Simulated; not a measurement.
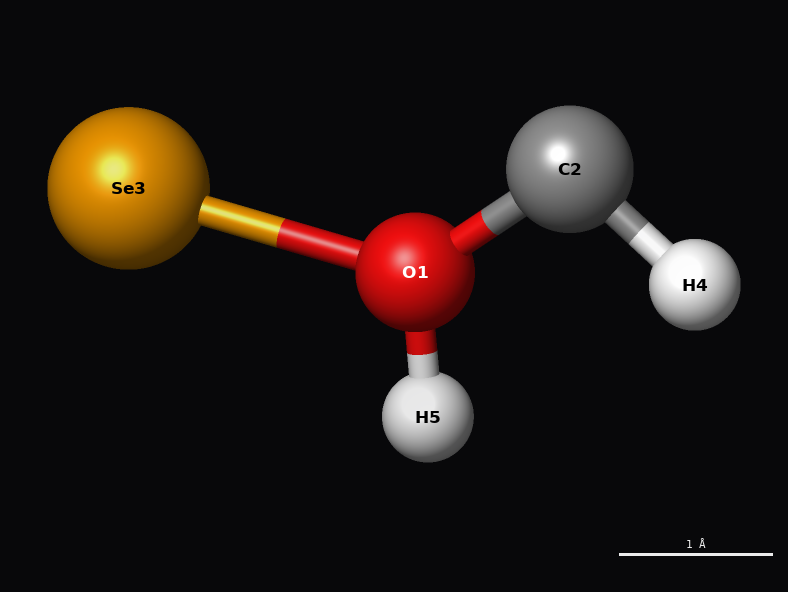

The atoms are numbered. The geometry was computed by an optimisation with PBE0-D4/def2-TZVP. No frequency run is at hand to confirm it as a minimum.

What are the angles C2–O1–Se3, C2–O1–H5, Se3–O1–H5, O1–C2–H4?

```
    angle  degrees
C2–O1–Se3    131.6
 C2–O1–H5    121.4
Se3–O1–H5    107.0
 O1–C2–H4    103.6
```

The PBE0-D4/def2-TZVP run behind this (5 atoms in its input) took 14 s of wall time on 2 threads of Arm Neoverse V2. The host was shared with other jobs. The program was a development build.
